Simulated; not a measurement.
# Phonon-limited resistivity of HfZr2 in the C11b ordering, part 2 of 4

Aim: how strongly do electrons couple to phonons in HfZr2 in the C11b ordering, and what resistivity does that give?

DFT PBE, scalar-relativistic, plane waves, PAW.

So far. Step 2 (Relaxing cell and atoms): The largest force is now 8.4e-4 eV/Å and the largest stress component 0.0047 GPa. The relaxed cell has a = 3.187, c = 13.557 Å (conventional setting).

The structure was built from a prototype and need not be the compound's stable phase.

### 3. Tight relaxation

Residual forces and stress shift phonon frequencies, so the cell is relaxed again, with tight thresholds and the mesh and smearing of this input.

input.yaml reads:

```yaml
crystal:
  lattice:
    - [3.1867629561, 0.0, 1.4828e-06]
    - [0.0, 3.1867629561, 1.4828e-06]
    - [1.5933783241, 1.5933783241, 6.778503382]
  atoms:
    - { symbol: Hf, position: [0.0, 0.0, 0.0] }
    - { symbol: Zr, position: [0.663876122, 0.663876122, 0.6722477561] }
    - { symbol: Zr, position: [0.336123878, 0.336123878, 0.3277522439] }
kpoints:
  mp_grid: { grid: [10, 10, 10] }
hamiltonian:
  xc: pbe
scf:
  occupations: { method: methfessel_paxton, width: 0.2 }
output:
  forces: true
  stress: true
  eigenvalues: true
relax:
  adjacent_minimum: "off"
  f_tol: 0.001
  max_steps: 60
  cell: { stress_tol: 0.01 }
```

Run with:

```
$ dft run input.yaml --threads 4 --pin off --max-ram 8192MiB --backend cpu --events-out ev --progress --plain --runs-dir out
```

Numbers of over 12 decimals in the logs are rounded to 6 here.

Log:

```text
[the first part of the log is left out]
  E_vxc        = -647.514676  (∫ρ·V_xc dr)
  E_paw        = -12836.055908  (= ΣΔE_a)
  E_vpaw       = 1260.817594  (= ΣTr[D̂ρ^β])
  E_aug_tail   = 0.000049  (compensation charges beyond the density's cutoff)
  E_ewald      = -6330.361693
  E_smearing   = 0.004646  (= −TS)
  E_closure    = 0.000000  (closes the sum)
  Σ components = -24088.894763   (vs F -24088.894763, Δ=0.00e0)
--- Forces (eV/Å), atoms counted from 1 ---
  atom   1  Hf    -0.00000000     0.00000000     0.00000000
[...]
P = ⅓ Tr σ = 0.0011 GPa (0.011 kbar)
--- Band table (eV; the first three rows and the last of 102) ---
[...]
--- Relaxed structure (5 steps of the walk, 5 accepted, 1 SCFs on fresh bases) ---
[...]
cell:  # Å, volume = 68.9537 Å³
    - [3.192458, -3.4558064958559837e-13, 1.4854299106895222e-6]
    - [-3.4558064958615514e-13, 3.192458, 1.4854299106907188e-6]
    - [1.596226, 1.596226, 6.765611]
  atoms:
    - { symbol: Hf, position: [0, 0, 0] }
    - { symbol: Zr, position: [0.664258, 0.664258, 0.671483] }
    - { symbol: Zr, position: [0.335742, 0.335742, 0.328517] }
```

Wall time 18 s (4 threads of Arm Neoverse V1, shared host); peak memory 0.52 GiB; 71 s of CPU time.

Relaxation path:

| step | energy less that of the first step (eV) | largest force component (eV/Å) | pressure (GPa) | volume (Å³) |
| --- | --- | --- | --- | --- |
| 1 | 0.0000 | 0.0342 | 0.18 | 68.84 |
| 2 | 0.0000 | 0.0287 | -0.24 | 69.12 |
| 3 | -0.0003 | 0.0020 | 0.00 | 68.95 |
| 4 | -0.0003 | 0.0017 | -0.01 | 68.96 |
| 5 | -0.0003 | 0.0002 | 0.00 | 68.95 |
| 6 | -0.0003 | 0.0002 | 0.00 | 68.95 |

The log counts 1 steps on a newly chosen plane-wave basis, not all of them marked here; energy and pressure can jump at such steps.

| conventional cell, symmetrised | before | after | change |
| --- | --- | --- | --- |
| a (Å) | 3.187 | 3.192 | +0.2 % |
| b (Å) | 3.187 | 3.192 | +0.2 % |
| c (Å) | 13.557 | 13.531 | -0.2 % |
| volume (Å³/atom) | 22.95 | 22.98 | +0.2 % |

Final coordinates:

```xyz
3
Lattice="3.1925 0.0000 0.0000 0.0000 3.1925 0.0000 1.5962 1.5962 6.7656" Properties=species:S:1:pos:R:3 pbc="T T T"
Hf    0.0000    0.0000    0.0000
Zr    3.1925    3.1925    4.5430
Zr    1.5962    1.5962    2.2226
```

This step gave:

| Item | Value |
| --- | --- |
| pressure | 0.001067 GPa |
| volume per atom | 22.98 Å³ |

The largest force is now 1.8e-4 eV/Å and the largest stress component 0.0020 GPa, small enough for phonons.

### 4. Phonons by linear response: q 2×2×2, k 6×6×6

Couplings are defined for a stable lattice alone, so phonons come first.

input.yaml reads:

```yaml
crystal:
  lattice:
    - [3.1924581659, 0.0, 1.4854e-06]
    - [0.0, 3.1924581659, 1.4854e-06]
    - [1.596225935, 1.596225935, 6.7656109961]
  atoms:
    - { symbol: Hf, position: [0.0, 0.0, 0.0] }
    - { symbol: Zr, position: [0.6642584698, 0.6642584698, 0.6714830604] }
    - { symbol: Zr, position: [0.3357415302, 0.3357415302, 0.3285169396] }
kpoints:
  mp_grid: { grid: [6, 6, 6] }
hamiltonian:
  xc: pbe
scf:
  occupations: { method: methfessel_paxton, width: 0.2 }
output:
  eigenvalues: true
phonons:
  method: dfpt
  qmesh: [2, 2, 2]
  temperatures: { t_max: 1000, t_step: 50 }
  qpath:
    path:
      - [[0.0, 0.0, 0.0], [0.5, 0.5, 0.5], [0.5, 0.5, 0.75], [0.5, 0.0, 0.5], [0.0, 0.0, 0.0], [0.0, 0.0, 0.5], [0.47216786, 0.0, 0.73608393]]
      - [[0.52783214, 0.0, 0.26391607], [0.0, 0.0, 0.0]]
      - [[0.5, 0.5, 0.5], [0.52783214, 0.47216786, 0.5]]
      - [[0.47216786, 0.47216786, 0.97216786], [0.0, 0.0, 0.5]]
    npoints: 10
```

Log:

```text
Warning: phonons: the dynamical matrix that this run interpolates holds no multipole term above the dipole-dipole one, and a site of this crystal is no centre of inversion, so its interpolated transverse optical and acoustic branches and sound speeds can stay off near Gamma, and the density of states and the thermodynamics with them. What a run solves at a wave vector of phonons.qpoints, Gamma apart, where the deck admits one, is free of this, and under fd what a larger phonons.supercell samples
Warning: crystal.symmetry: narrowed to the stabiliser of the run's FFT grids — unitary ops 16 → 4. A phonons.method: dfpt run fills in the rows of the dynamical matrix that it does not solve by its symmetry operations, which is exact only for operations that map its FFT grids onto themselves: filled in by any other, the frequencies could depend on the order in which like atoms are typed, or, by more than the grids' own error, on where the crystal sits among the grids' points. Excluded: 12 operations. The run can therefore solve more perturbations, solve them on more k-points, or both, and cost more. [rest of the remark cut]
[...]
Crystal: 3 atoms, lattice volume = 68.954 Å³
Basis set: ecut = 420 eV, 1347 PW (Γ), exchange–correlation on 48×48×96 points (8 copies of the dense FFT grid, shifted against one another)
Bands: 30, of which v1, the nominal top of the filled ones, is band 25 counted from 1 (24 counted from 0)
Symmetry: 16 space group operations
k-points: 68 of 216 (irreducible under 4 space group operations)
[...]
SCF iter   1: F=—  HF=-24088.881109 eV  |F-HF|=—  |Δ(HF+E_count)|=         —  Δρ=3.10e-3  dr2=5.76e-3  ethr=1.77e-3  ⟨swp⟩=3.1  Hψ=6363  notcnv=0
[...]
SCF iter   9: F=-24088.881923 eV  HF=-24088.881923 eV  |F-HF|=0.00e0  |Δ(HF+E_count)|=    0.00e0  S|Δr|=    0.00e0  Δρ=5.67e-8  dr2=2.21e-12  ethr=1.00e-12  ⟨swp⟩=6.1  Hψ=9269  notcnv=0
SCF 1 converged in 9 iterations: F = -24088.881923 eV  dr2 = 2.21e-12
[...]
Symmetry: 4 space group operations
k-points: 68 of 216
[...]
SCF iter   1: F=—  HF=-24088.881923 eV  |F-HF|=—  |Δ(HF+E_count)|=         —  Δρ=1.15e-7  dr2=1.16e-11  ethr=3.03e-9  ⟨swp⟩=4.0  Hψ=13297  notcnv=0
eigensolver tolerance schedule: the retry pair's looser diagonalisation over-reported the residual by 131215.56 of it (diagonalisation noise at 0.15 of the residual, at the tolerance the schedule requests for it); recorded, not acted on — ethr = c·dr2/N_el stays at c = 1.0e-1
[...]
SCF iter   2: F=-24088.881923 eV  HF=-24088.881923 eV  |F-HF|=3.64e-12  |Δ(HF+E_count)|=  2.58e-10  S|Δr|=    0.00e0  Δρ=7.66e-8  dr2=3.21e-12  ethr=1.00e-12  ⟨swp⟩=3.2  Hψ=8590  notcnv=0
SCF 2 converged in 2 iterations: F = -24088.881923 eV  dr2 = 3.21e-12
phonons: the bands overlap, so this run is a metal and interpolates without the dipole-dipole term. If the crystal is really an insulator or semiconductor, its LO-TO splitting is missing
NSCF: frozen V_eff on 30 k-points
[...]
DFPT response loops at q = (0, 0, 0) (fractional): preconditioner auto → Kerker (q_TF=auto, 2.586 Å⁻¹) (partly filled bands, converged f_vac=0.000); β = 1.00, the filter's whole step (`scf.mixing.beta` (0.50) is not read by the response loops under this deck's `scf.mixing.preconditioner`; to damp them name `kerker` or `kerker_dos`, under which they read `scf.mixing.beta`, and type it under 1.00, their step now; both keys bind the ground state too); Broyden in place of MSR1
[...]
SCF converged after 9 iterations
Stability not checked: this state was not tested for a lower state beside it, because cold or Methfessel-Paxton smearing, or corrected tetrahedra, fill the levels in a way that the test cannot read (fill_not_monotonic; see scf.lower_state_search)
Free energy (F): -24088.881923 eV
[...]
Internal energy: -24088.873956 eV  (E = F + TS)
E sigma→0 (E₀):  -24088.879931 eV
Entropy (-TS):   -0.007966 eV (-2.655 meV/atom)
Fermi energy:    15.757802 eV
[...]
--- Band table (eV; the first three rows and the last of 68) ---
  k-point 0: bands = [... 21 lower, 12.9120, 14.1814, 14.2563, 16.8343, 16.8856, 16.8856, 16.9177, 17.1280, ... 1 higher]
  k-point 1: bands = [... 21 lower, 12.8923, 13.8857, 14.6637, 16.7615, 16.8772, 16.9653, 16.9653, 17.5955, ... 1 higher]
  k-point 2: bands = [... 21 lower, 12.8065, 13.6824, 15.1871, 16.3553, 17.2024, 17.2024, 17.3000, 18.1557, ... 1 higher]
  k-point 67: bands = [... 21 lower, 13.6205, 13.6270, 14.3864, 14.4828, 16.3940, 16.8113, 18.6034, 18.9524, ... 1 higher]
--- Phonons (Γ-DFPT): 4 representative perturbations + reference (Σ response iterations 13) ---
  ASR residual: 1.544e-5 → 0.000e0 eV/Å²; symmetrization residual: 5.523e-6 eV/Å²
  The last average, over the group as it would stand without the narrowing to the FFT grids, took up to 2.880e-6 eV/Å² of the zone centre's force constants
  ASR residual per site (eV/Å²): 1.15e-5 1.54e-5 1.54e-5
  Γ frequencies (cm⁻¹): 0.00 0.00 0.00 96.36 96.36 101.98 101.98 131.10 148.53
--- Phonons (arbitrary-q DFPT): 6 irreducible q on the 2×2×2 mesh ---
  q = [0.0000, 0.0000, 0.0000] (star 1, of the zone-centre solve; hermiticity 1.94e-6, symmetrization 1.91e-12, taken by the last average 5.05e-7): -0.00 0.00 0.00 96.36 96.36 101.98 101.98 131.10 148.53
  q = [0.0000, 0.0000, -0.5000] (star 1, 4 solved perturbations in 360 linear systems a pass and spin channel, the states on 112 of 216 k-point pairs; hermiticity 2.59e-5, symmetrization 2.95e-5, taken by the last average 1.66e-6): 43.24 43.24 69.12 69.12 71.67 99.43 99.43 103.84 155.30
  q = [0.0000, -0.5000, 0.0000] (star 2, 6 solved perturbations on 112 of 216 k-point pairs; hermiticity 1.93e-6, symmetrization 7.06e-14, taken by the last average 1.87e-6): 48.53 50.48 63.47 72.66 82.80 108.30 108.35 124.53 131.97
[...]
sum rule: each row above includes the acoustic sum rule's correction from the zone centre's row sums; it moved no ω² by more than (0.22 cm⁻¹)²
  mesh force constants: q→R imaginary residual 1.34e-17; ASR residual 1.544e-5 → 0.000e0 eV/Å²; symmetrization residual 3.109e-15 eV/Å²
  interpolated dispersion: 94 rows × 9 modes
  density of states and harmonic sums: on the 20×20×10 q-mesh, interpolated from the force constants of a 2×2×2 supercell (no non-analytic term)
  largest difference from the sums on the solved wave vectors: F 7.85e-2 eV, S 1.11e-4 and C_V 3.23e-5 eV/K
  zero-point energy: 0.053589 eV/cell   skipped modes (ω ≤ 0): 3   left out of the sums: 8.33e-5 of the cell's modes: C_V's classical limit lies that fraction below 3 k_B per atom; for a crystal, a wire or a layer, F and S can be off by more, and a phonons.interpolated_qmesh denser along its periods is the remedy for the sampling
```

It took 3.1 min on 4 threads; peak memory 1 GiB; 12 min of CPU time.

Reading the cycles: dr2 is the Hartree energy of the density residual (eV), the measure of convergence; HF is the Harris–Foulkes estimate of the energy, which meets the free energy F at convergence.

This step gave:

```
zero point energy                                                              : 0.05359 eV/cell
share of imaginary modes in the plain interpolation between solved wavevectors : 0
highest frequency, solved or plainly interpolated                              : 159.9 cm⁻¹
Debye temperature (second moment)                                              : 187 K
```

Solved on the 2×2×2 mesh alone; all other wavevectors are interpolated. The phonon branches at the labelled points (cm⁻¹):

| point | branch 1 | branch 2 | branch 3 | branch 4 | branch 5 | branch 6 | branch 7 | branch 8 | branch 9 |
| --- | --- | --- | --- | --- | --- | --- | --- | --- | --- |
| Γ | 0 | 0 | 0 | 96 | 96 | 102 | 102 | 131 | 148 |
| X | 86 | 94 | 102 | 109 | 113 | 131 | 135 | 144 | 160 |
| P | 94 | 94 | 94 | 109 | 112 | 133 | 133 | 153 | 153 |
| N | 48 | 50 | 64 | 73 | 83 | 108 | 108 | 124 | 132 |
| Γ | 0 | 0 | 0 | 96 | 96 | 102 | 102 | 131 | 148 |
| M | 43 | 43 | 69 | 69 | 72 | 99 | 99 | 104 | 155 |
| S | 49 | 57 | 65 | 71 | 71 | 104 | 118 | 128 | 128 |
| jump to S0 | 49 | 57 | 65 | 71 | 71 | 104 | 118 | 128 | 128 |
| Γ | 0 | 0 | 0 | 96 | 96 | 102 | 102 | 131 | 148 |
| jump to X | 86 | 94 | 102 | 109 | 113 | 131 | 135 | 144 | 160 |
| R | 86 | 94 | 101 | 108 | 113 | 131 | 135 | 143 | 159 |
| jump to G | 86 | 94 | 101 | 108 | 113 | 131 | 135 | 143 | 159 |
| M | 43 | 43 | 69 | 69 | 72 | 99 | 99 | 104 | 155 |

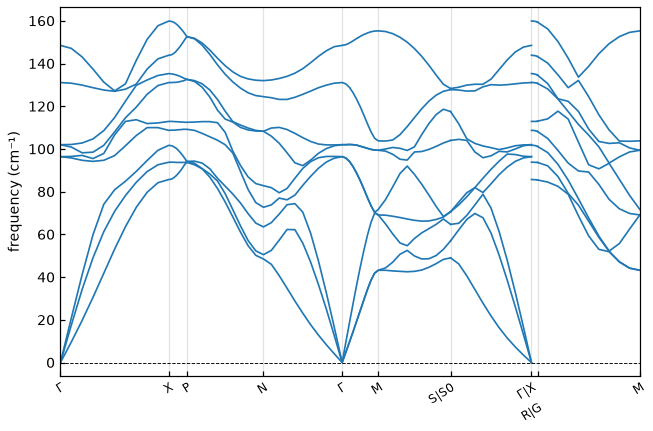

Phonon branches along the path.

Lowest modes at the softest wavevector of the mesh. Modes at q = (0.000, 0.000, 0.500), with each element's share of the kinetic energy:

| mode | frequency (cm⁻¹) | Hf % | Zr % |
| --- | --- | --- | --- |
| 1 | 43.2 | 74 | 26 |
| 2 | 43.2 | 74 | 26 |
| 3 | 69.1 | 0 | 100 |
| 4 | 69.1 | 0 | 100 |
| 5 | 71.7 | 79 | 21 |
| 6 | 99.4 | 26 | 74 |

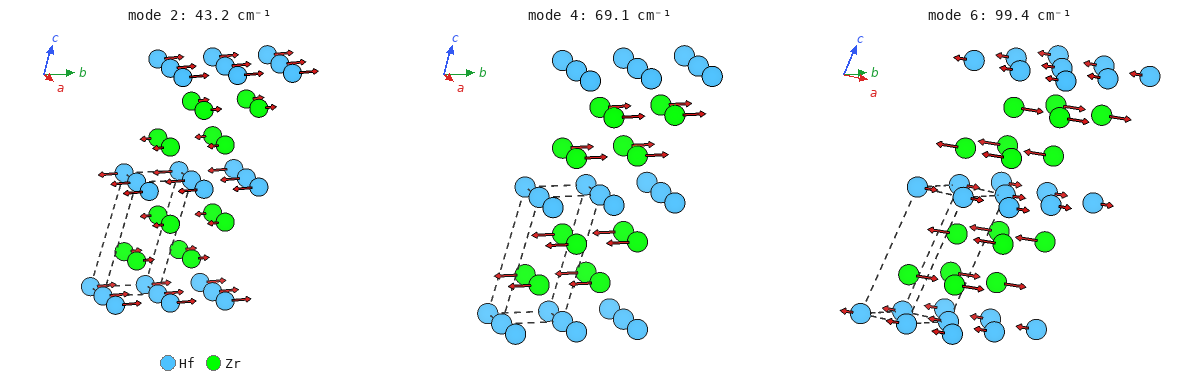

Displacement patterns of modes 2, 4 and 6 at q = (0.000, 0.000, 0.500); arrows are exaggerated. 2×2×2 cells are drawn. The axes are those of the cell as run, not the conventional ones. Some periodic images of atoms are drawn too.

Among the solved wavevectors the lowest mode, translations apart, is 43.2 cm⁻¹, so these are real on this k mesh.

### 5. Resistivity: q 2×2×2, k 6×6×6, scattering 8×8×8

The cheapest meshes give a first estimate and the cost of a run.

input.yaml, as its differences from that of step 4:

```diff
@@ -28 +28,5 @@
     npoints: 10
+  electrical_resistivity:
+    mesh: [8, 8, 8]
+    temperatures: [20.0, 50.0, 77.0, 100.0, 150.0, 200.0, 300.0, 400.0, 600.0, 800.0]
+  electron_occupations: "off"
```

Log:

```text
[...]
Crystal: 3 atoms, lattice volume = 68.954 Å³
Basis set: ecut = 420 eV, 1347 PW (Γ), exchange–correlation on 48×48×96 points (8 copies of the dense FFT grid, shifted against one another)
Bands: 30, of which v1, the nominal top of the filled ones, is band 25 counted from 1 (24 counted from 0)
Symmetry: 16 space group operations
k-points: 68 of 216 (irreducible under 4 space group operations)
[...]
SCF iter   1: F=—  HF=-24088.881109 eV  |F-HF|=—  |Δ(HF+E_count)|=         —  Δρ=3.10e-3  dr2=5.76e-3  ethr=1.77e-3  ⟨swp⟩=3.1  Hψ=6363  notcnv=0
[...]
SCF iter   9: F=-24088.881923 eV  HF=-24088.881923 eV  |F-HF|=0.00e0  |Δ(HF+E_count)|=    0.00e0  S|Δr|=    0.00e0  Δρ=5.67e-8  dr2=2.21e-12  ethr=1.00e-12  ⟨swp⟩=6.1  Hψ=9269  notcnv=0
SCF 1 converged in 9 iterations: F = -24088.881923 eV  dr2 = 2.21e-12
[...]
Symmetry: 4 space group operations
k-points: 68 of 216
[...]
SCF iter   2: F=-24088.881923 eV  HF=-24088.881923 eV  |F-HF|=3.64e-12  |Δ(HF+E_count)|=  2.58e-10  S|Δr|=    0.00e0  Δρ=7.66e-8  dr2=3.21e-12  ethr=1.00e-12  ⟨swp⟩=3.2  Hψ=8590  notcnv=0
SCF 2 converged in 2 iterations: F = -24088.881923 eV  dr2 = 3.21e-12
[...]
k-points: 30 of 216
SCF iter   1: F=—  HF=-24088.881122 eV  |F-HF|=—  |Δ(HF+E_count)|=         —  Δρ=3.10e-3  dr2=5.76e-3  ethr=1.77e-3  ⟨swp⟩=3.1  Hψ=2810  notcnv=0
[...]
SCF iter   9: F=-24088.881923 eV  HF=-24088.881923 eV  |F-HF|=1.09e-11  |Δ(HF+E_count)|=  3.64e-12  S|Δr|=    0.00e0  Δρ=5.87e-8  dr2=2.57e-12  ethr=1.00e-12  ⟨swp⟩=3.7  Hψ=2122  notcnv=0
SCF 3 converged in 9 iterations: F = -24088.881923 eV  dr2 = 2.57e-12
[...]
SCF converged after 9 iterations
[...]
Free energy (F): -24088.881923 eV
[...]
Internal energy: -24088.873956 eV  (E = F + TS)
E sigma→0 (E₀):  -24088.879931 eV
Entropy (-TS):   -0.007966 eV (-2.655 meV/atom)
Fermi energy:    15.757802 eV
[...]
--- Band table (eV; the first three rows and the last of 68) ---
  k-point 0: bands = [... 21 lower, 12.9120, 14.1814, 14.2563, 16.8343, 16.8856, 16.8856, 16.9177, 17.1280, ... 1 higher]
  k-point 1: bands = [... 21 lower, 12.8923, 13.8857, 14.6637, 16.7615, 16.8772, 16.9653, 16.9653, 17.5955, ... 1 higher]
  k-point 2: bands = [... 21 lower, 12.8065, 13.6824, 15.1871, 16.3553, 17.2024, 17.2024, 17.3000, 18.1557, ... 1 higher]
  k-point 67: bands = [... 21 lower, 13.6205, 13.6270, 14.3864, 14.4828, 16.3940, 16.8113, 18.6034, 18.9524, ... 1 higher]
[...]
ASR residual: 1.495e-5 → 0.000e0 eV/Å²; symmetrization residual: 5.475e-8 eV/Å²
[...]
ASR residual per site (eV/Å²): 1.41e-5 1.49e-5 1.49e-5
  Γ frequencies (cm⁻¹): 0.00 0.00 0.00 96.36 96.36 101.98 101.98 131.10 148.53
--- Phonons (arbitrary-q DFPT): 6 irreducible q on the 2×2×2 mesh ---
[...]
interpolated dispersion: 94 rows × 9 modes
[...]
--- Electrical resistivity: potentials and phonons of a 2×2×2 supercell ---
  scattering by harmonic phonons alone, with no dipole-dipole term; scattering by other electrons, impurities, surfaces and spin disorder is left out, and so is spin–orbit coupling
  the resistivity is that of a variational response, whose dependence on the energy is improved iteratively
  at the Fermi level of each mesh (of a tensor a third of its trace):
           mesh   spin    states/(eV spin)  plasma energy (eV)         λ      λ_tr    ħω_log (meV)
          8×8×8                     2.2365              5.8015    1.2264    1.1996          10.469
          4×4×4                     2.0433              4.8467    1.1702    1.1480          10.225
  resistivity on the deck's mesh, µΩ·cm:
     T (K)       trace/3  mesh converged            xx            yy            zz    lowest order   relaxation time
     20.00     2.5012e-1              no     2.1549e-1     2.1549e-1     3.1938e-1       4.1030e-1         2.7928e-1
     50.00      3.7318e0              no      3.3668e0      3.3668e0      4.4618e0        4.2201e0          3.8952e0
     77.00      8.3100e0              no      7.5751e0      7.5751e0      9.7798e0        8.6959e0          8.5996e0
    100.00      1.2153e1              no      1.1113e1      1.1113e1      1.4234e1        1.2465e1          1.2548e1
    150.00      2.0106e1              no      1.8427e1      1.8427e1      2.3463e1        2.0388e1          2.0726e1
    200.00      2.7802e1              no      2.5504e1      2.5504e1      3.2399e1        2.8136e1          2.8646e1
    300.00      4.3044e1              no      3.9524e1      3.9524e1      5.0083e1        4.3554e1          4.4334e1
    400.00      5.8298e1              no      5.3566e1      5.3566e1      6.7762e1        5.9024e1          6.0038e1
    600.00      8.8866e1              no      8.1721e1      8.1721e1      1.0315e2        9.0057e1          9.1512e1
    800.00      1.1939e2              no      1.0985e2      1.0985e2      1.3848e2        1.2111e2          1.2293e2
  mean free path at 20 K (of a tensor a third of its trace): 389 nm by what each carries, 282 by the Fermi surface alone
  Hall coefficient in a weak field at 20 K (a third of the trace): -9.560e-11 m³/C (how far it moves between the two finest meshes is not known); by each state's relaxation time: -1.143e-10 m³/C; by a constant relaxation time: -8.865e-11 m³/C
[...]
the resistivity times a path that all electrons share, by the Fermi surface of the deck's mesh alone (a third of the trace): 6.971e-16 Ω·m²
  not converged in the mesh (λ; λ_tr; the resistivity at 20 K by 116.74 %; the resistivity at 50 K by 100.90 %; the resistivity at 77 K by 99.27 %; the resistivity at 100 K by 98.68 %; the resistivity at 150 K by 97.48 %; the resistivity at 200 K by 96.22 %; the resistivity at 300 K by 93.88 %; the resistivity at 400 K by 92.62 %; the resistivity at 600 K by 92.55 %; the resistivity at 800 K by 92.86 %): between neig [...]
  vibrations of 8 cells: unjudged by the run; compare a larger repeat
  the changes of the potential over all sites missed a rigid shift's by 0.00 % (the site terms' by 0.02 %)
  between the force constants' wavevectors the phonons are obtained by Fourier interpolation alone: phonons.electron_occupations is off
```

The job ended after 4.8 min (4 threads; peak memory 1.1 GiB; 18 min of CPU time).

This step gave:

- resistivity at 300 K: 43.04 μΩ cm, mean of the axes
- coupling constant λ: 1.226
- density of states at the Fermi level: 2.237 states/eV a spin and cell
- log mean phonon energy ħω_log: 10.47 meV
- transport coupling constant λ_tr: 1.206, 1.206, 1.187 (xx, yy, zz)
- Drude plasma energy: 6.025, 6.025, 5.327 eV (xx, yy, zz)
- resistivity times mean free path: 6.296, 6.296, 8.322 × 10⁻¹⁶ Ω m² (xx, yy, zz)
- second-moment phonon energy ħω₂: 12.18 meV, from the broadened α²F curve

Resistivity, by row:

| T (K) | ρ_xx (μΩ cm) | ρ_yy | ρ_zz | ρ by Ziman's lowest order, mean | ρ by relaxation times, mean | within 2 % of the coarser mesh |
| --- | --- | --- | --- | --- | --- | --- |
| 20 | 0.2155 | 0.2155 | 0.3194 | 0.4103 | 0.2793 | no |
| 50 | 3.367 | 3.367 | 4.462 | 4.22 | 3.895 | no |
| 77 | 7.575 | 7.575 | 9.78 | 8.696 | 8.6 | no |
| 100 | 11.11 | 11.11 | 14.23 | 12.46 | 12.55 | no |
| 150 | 18.43 | 18.43 | 23.46 | 20.39 | 20.73 | no |
| 200 | 25.5 | 25.5 | 32.4 | 28.14 | 28.65 | no |
| 300 | 39.52 | 39.52 | 50.08 | 43.55 | 44.33 | no |
| 400 | 53.57 | 53.57 | 67.76 | 59.02 | 60.04 | no |
| 600 | 81.72 | 81.72 | 103.2 | 90.06 | 91.51 | no |
| 800 | 109.8 | 109.8 | 138.5 | 121.1 | 122.9 | no |

Some states were left unconverged by the eigensolver. By its own test the run is not converged in the mesh. λ = 1.23 and 43.0 μΩ cm at 300 K. The run's own test puts 94 % between its two finest meshes on the component of the resistivity at 300 K that moves most, so it is not converged.

(Continued in part 3 of 4.)

[Logs are printed without paths, hosts, clocks, repeated set-up lines and the standing remarks that a program may print on its own settings, such as how far it seeks lower states.]

[Hosts, paths, dates, database ids (printed as entryN), source tags and the programs' standing remarks are cut or masked in the printed files.]
